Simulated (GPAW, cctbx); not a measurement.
# How far are the atoms of ZnPt3 from free atoms?

Question: by how much does bonding change the X-ray structure factors of ZnPt3, how firmly does DFT give the change, and what does a routine refinement make of it?

The structure was built from the Cu3Au structure type, with a starting volume within about 10 % of a database entry's, and then relaxed; it need not be the stable form. All numbers below are calculated.

**1. Find the equilibrium geometry**

The density hangs on the geometry, so cell and atoms are relaxed first, with the symmetry held. The cutoff is set higher than for the density because stress converges slowly with plane waves.

Settings: GPAW 26.7.0, PBE, 570 eV, 5×5×5 k-points, Fermi–Dirac width 0.1 eV, BFGS to 0.03 eV/Å.

```text
cell
1.0
     3.820247202    0.000000000    0.000000000
     0.000000000    3.820247202    0.000000000
     0.000000000    0.000000000    3.820247202
Zn Pt
1 3
Direct
0.000000000 0.000000000 0.000000000
0.000000000 0.500000000 0.500000000
0.500000000 0.000000000 0.500000000
0.500000000 0.500000000 0.000000000
```

```console
$ OMP_NUM_THREADS=1 mpirun -n 4 gpaw python run.py > gpaw.log
```

```text
BFGS:    0      -21.490805        1.948699
BFGS:    1      -21.631818        1.423890
BFGS:    2      -21.808267        0.162214
BFGS:    3      -21.810998        0.016614
cell  3.9298 3.9298 3.9298  90.00 90.00 90.00
volume 60.689 A^3, largest force 0.000 eV/A, largest stress 0.18 GPa
```

After 3 steps the volume has changed by +8.9 % and the energy by -0.320 eV; the largest stress left is 0.18 GPa. It took 45 s on 4 cores of Arm Neoverse N1 (shared host), peak memory 0.76 GiB.

Relaxed structure: Pm-3m (no. 221), a = 3.9298 Å, b = 3.9298 Å, c = 3.9298 Å, α = 90.00°, β = 90.00°, γ = 90.00°.

| atom | mult. | x | y | z |
| --- | --- | --- | --- | --- |
| Pt1 | 3 | 0 | 1/2 | 1/2 |
| Zn1 | 1 | 0 | 0 | 0 |

**2. The all-electron density**

X-rays see the whole electron density, so the PAW density is rebuilt with its core regions. Subtracting spherical free atoms from the same code cancels the cores and leaves the deformation density Δρ, the part due to bonding.

Settings: PBE, 450 eV, 6×6×6 k-points, Fermi–Dirac width 0.1 eV; primitive cell of 4 atoms.

```console
$ OMP_NUM_THREADS=1 mpirun -n 4 gpaw python run.py > gpaw.log
```

```text
|iter:   1|       0s |  -22.979821 | +0.40 |       |
|iter:   2|       1s |  -22.770846 | -1.77 | -1.23 |
|iter:   3|       2s |  -21.916969 | -1.18 | -1.26 |
...
|iter:   8|       6s |  -21.734815c| -5.56 | -3.71 |
|iter:   9|       6s |  -21.734825c| -6.36 | -4.21c|
|iter:  10|       7s |  -21.734826c| -7.75c| -4.77c|
```

```text
grid (40, 40, 40)  electrons 264.000  moved by bonding 1.078 e
deformation density beyond 0.5 A of the nuclei: max 0.189, min -0.266 e/A^3
atom        x       y       z   Voronoi charge  moment
Pt1    0.0000  0.5000  0.5000     -0.031       0.00
Pt2    0.5000  0.0000  0.5000     -0.031       0.00
Pt3    0.5000  0.5000  0.0000     -0.031       0.00
Zn4    0.0000  0.0000  0.0000      0.094       0.00
mean inner potential of superposed free atoms 30.260 V
total magnetic moment 0.000 muB
```

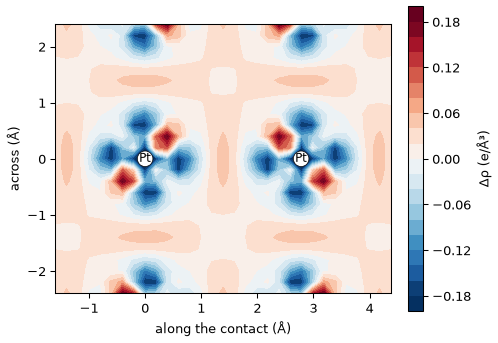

Deformation density in a plane through the shortest contact of the Pt atom at the origin; red gains electrons, blue loses them.

Pt gains most (-0.03 e) and Zn loses most (+0.09 e), as electronegativity suggests. Along the shortest contact from the Pt atom at the map's origin, Pt–Pt at 2.78 Å, Δρ is +0.05 e/Å³ at the midpoint: little piles up between the atoms, as is usual in a metallic crystal, which this run finds. At the midpoints of other shortest contacts it is +0.03 (Pt–Zn, 2.78 Å) e/Å³. Point values carry grid noise of about 0.01 e/Å³. The run needed 10 iterations, 17 s.

**3. From the density to structure factors**

The Fourier components of Δρ, added to those of the free atoms, give the static X-ray structure factors; the Mott–Bethe relation turns them into the Fourier components V of the potential that fast electrons feel.

```text
static structure factors of the conventional cell: F in electrons, V (Mott-Bethe) in volts
   h  k  l      d  |F| table  |F| free   |F| DFT   change   |V| free  |V| DFT  change %
   0  1  0  3.9298    45.174    45.098    45.135    0.038     3.385    3.341     -1.3
   0  1  1  2.7788    42.899    42.903    42.891   -0.013     2.972    2.980      0.3
   1  1  1  2.2689   217.484   217.259   216.680   -0.579    18.172   18.397      1.2
   0  2  0  1.9649   208.292   207.992   207.532   -0.460    16.331   16.465      0.8
   0  2  1  1.7575    38.466    38.538    38.510   -0.028     2.207    2.214      0.3
   1  2  1  1.6043    37.448    37.509    37.414   -0.095     2.039    2.058      0.9
   0  2  2  1.3894   182.118   181.843   181.883    0.040    11.978   11.972     -0.0
   1  2  2  1.3099    35.066    35.109    35.052   -0.058     1.671    1.678      0.4
   0  3  0  1.3099    35.066    35.109    35.001   -0.109     1.671    1.685      0.8
   0  3  1  1.2427    34.423    34.467    34.497    0.030     1.578    1.575     -0.2
   1  3  1  1.1849   168.471   168.374   168.540    0.167    10.139   10.122     -0.2
   2  2  2  1.1344   164.632   164.581   164.664    0.083     9.663    9.655     -0.1
   0  3  2  1.0899    32.795    32.840    32.829   -0.011     1.360    1.361      0.1
   1  3  2  1.0503    32.329    32.372    32.404    0.032     1.302    1.299     -0.2
```

The largest X-ray change is -0.58 e on 111, 0.3 % of |F|. For electrons V goes as (Z − F)/g², so a change of F counts against Z − F, which is small at low angle and wherever the atoms' terms cancel: |V| of 010 moves by -1.3 % (3.38 to 3.34 V) against +0.1 % in |F|. The tabulated Hartree–Fock atoms differ from the free DFT atoms by up to 0.30 e, so the choice of reference atom matters too.

**4. How cheap can the run be?**

Cutoff and k-mesh: one is changed at a time, to find what the result needs.

```
         run  ΔF 111 (e)  ΔF 020 (e)  ΔF 131 (e)  q(Pt) (e)  moved (e)  time
450 eV 6×6×6      -0.579      -0.460      +0.167     -0.031      1.078  17 s
250 eV 6×6×6      -0.625      -0.493      +0.240     -0.029      1.216  20 s
350 eV 6×6×6      -0.586      -0.465      +0.179     -0.031      1.067  18 s
750 eV 6×6×6      -0.579      -0.460      +0.167     -0.031      1.052  29 s
450 eV 2×2×2      -0.682      -0.435      +0.197     -0.020      1.278  12 s
450 eV 3×3×3      -0.554      -0.460      +0.157     -0.034      1.049  11 s
```

Within 0.01 e of the base on all three: 750 eV 6×6×6. The largest error, 0.103 e, comes with 450 eV 2×2×2. The moved charge is off by up to 19 % among these runs. Times are from shared hosts.

**5. Refining ordinary atoms against data with bonding**

Routine crystallography fits spherical atoms. To see the bias, intensities are simulated from tabulated atoms plus the DFT change ΔF, so that bonding alone can misfit (2800 reflections of the full sphere, merged to the counts below, to 0.45 Å, 1 % proportional noise plus counting noise, assumed isotropic U as listed, Δρ smeared by the mean U) and refined with cctbx over different ranges.

| range | data | R1 | GooF | U Pt1 (true 0.0023) | U Zn1 (true 0.0033) | largest shift (Å) | Δρ max, min (e/Å³) |
| --- | --- | --- | --- | --- | --- | --- | --- |
| all data | 101 | 0.0019 | 0.92 | 0.0023 | 0.0033 | 0.0000 | 0.42, -0.46 |
| low resolution, d > 0.84 | 22 | 0.0016 | 0.94 | 0.0022 | 0.0031 | 0.0000 | 0.10, -0.20 |
| high order, d < 0.75 | 71 | 0.0018 | 0.83 | 0.0023 | 0.0033 | 0.0000 | 0.28, -0.36 |
| occupancies free, d > 0.7 | 33 | 0.0016 | 0.98 | 0.0022 | 0.0031 | 0.0000 | 0.21, -0.31 |

With all data GooF is 0.92, so at this noise the bonding hardly shows; the top residual peak lies 1.96 Å from Pt and 1.96 Å from Pt. No U is off by more than 3 s.u. at low resolution. Symmetry fixes every coordinate, so the shifts are zero by construction. With Pt1 held at 1 and the scale free, the other occupancies refine to Zn1 1.000(0.003), within three s.u. of full.

**6. Answer**

Bonding moves 1.08 e in the primitive cell of ZnPt3 and changes the structure factors of the conventional cell in the table above by at most 0.58 e (111, 0.3 %), and among reflections above 2 % of the strongest by up to 0.3 % (030). The shortest bond, Pt–Pt, has Δρ = +0.05 e/Å³ at its midpoint, with no localised bond charge. Within 0.01 e of the base on all three: 750 eV 6×6×6. The largest error, 0.103 e, comes with 450 eV 2×2×2. The moved charge is off by up to 19 % among these runs. With all data GooF is 0.92, so at this noise the bonding hardly shows. Limits: static density, frozen cores, no spin–orbit coupling.

[Outputs are excerpts: Python notices, other lines and further rows are left out; steps that failed or that the build refused (PBEsol, TPSS) are not shown.]

[Logs are printed without paths, hosts, clocks, repeated set-up lines and the standing remarks that a program may print on its own settings, such as how far it seeks lower states.]
